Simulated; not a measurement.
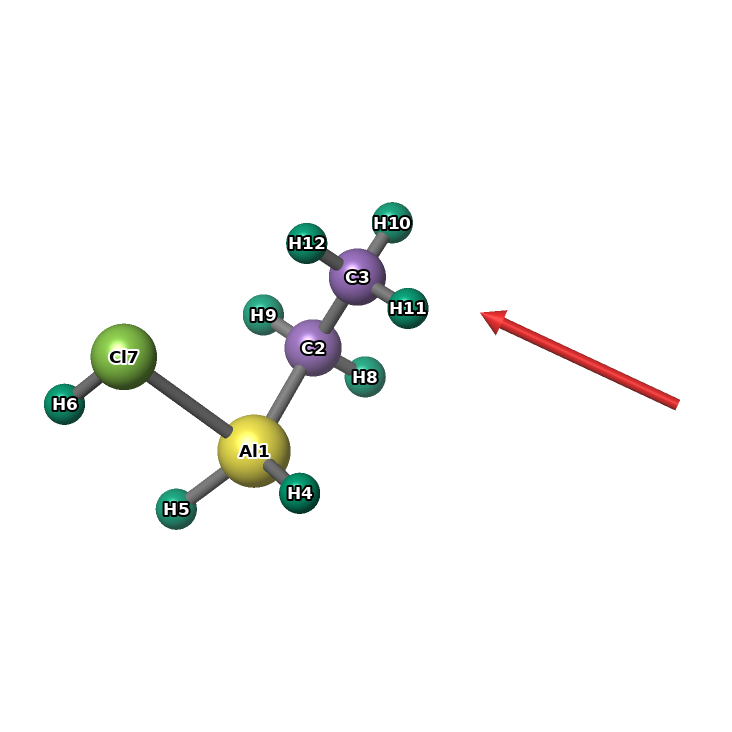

The arrow beside the molecule shows the direction of the dipole moment, from the negative to the positive end (its length means nothing). The geometry was computed by an optimisation with PBE0-D4/def2-TZVP. Properties computed with RKS PBE0-D4/def2-TZVP.

Question: How large is the dipole moment?

Answer: 2.20 D; it points from the side of H8, H11 to the side of H6 (the outermost atoms at the two ends).

Timing: a run of the PBE0-D4/def2-TZVP vibrational analysis behind this (12 atoms in its input) took 2.5 min (wall time) on 4 threads of Arm Neoverse V1. The host was shared with other jobs. The program was a development build.
